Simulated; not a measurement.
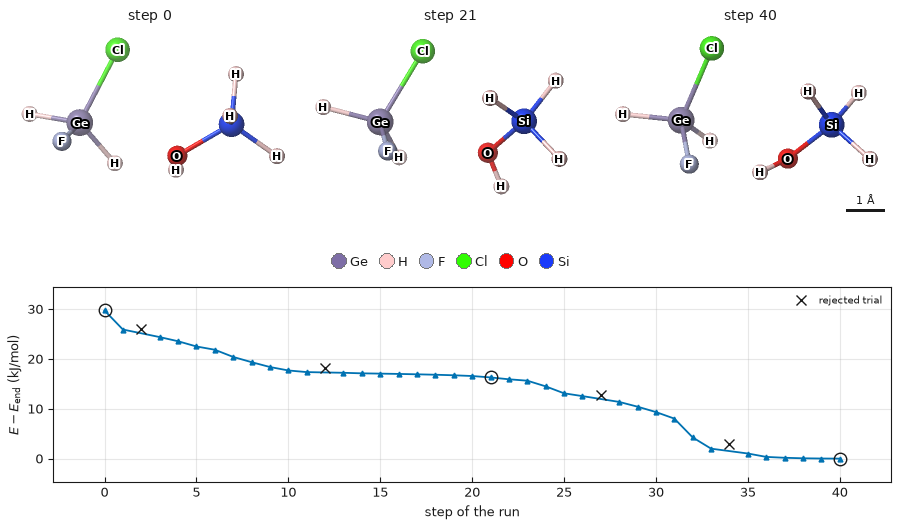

Frames of a relaxation of GeSiH$_{6}$OClF, marked on the history of the run. Style: ball-and-stick. Shown at a tilt.

The run was meant to prepare an end point of a later path (reaction) calculation, from a guessed geometry; whether the relaxed structure still is that end point isn't judged here.

These are results of RKS PBE-D4/def2-SVP, not measurements. Settings: no spin polarisation; force threshold 0.03 eV/Å; at most 50 steps.

### Describe the path.

After 36 accepted moves (40 points after the start) the energy has fallen by 29.7 kJ/mol. The largest force component goes from 0.48 to 0.023 eV/Å. The line search rejected the trial steps at points 2, 12, 27, 34 of the run, counted from 0. The atom that moves furthest after the best rigid fit is an H atom (1.02 Å). By element the largest moves are H 1.02 Å, F 1.00 Å, O 0.67 Å, Cl 0.51 Å, Si 0.13 Å, Ge 0.11 Å. Some distances before and after: F–Ge 1.747 → 1.778 Å, Ge–H 1.549 → 1.538 Å, H–Si 1.497 → 1.506 Å, H–O 0.988 → 0.980 Å. Among the angles between lasting bonds that change: O–Si–H 113.1° → 106.3°, O–Si–H 105.5° → 112.3°, H–Ge–H 114.1° → 117.9°. Among other motions, groups turn about O–Si by about 130°. Cost: 72 s on 4 threads of Arm Neoverse V2, on a shared host, peak memory 0.19 GiB. From step 0 to 21: an H atom moves most (1.27 Å), energy −13.4 kJ/mol. From step 21 to 40: an H atom moves most (1.49 Å), energy −16.3 kJ/mol.
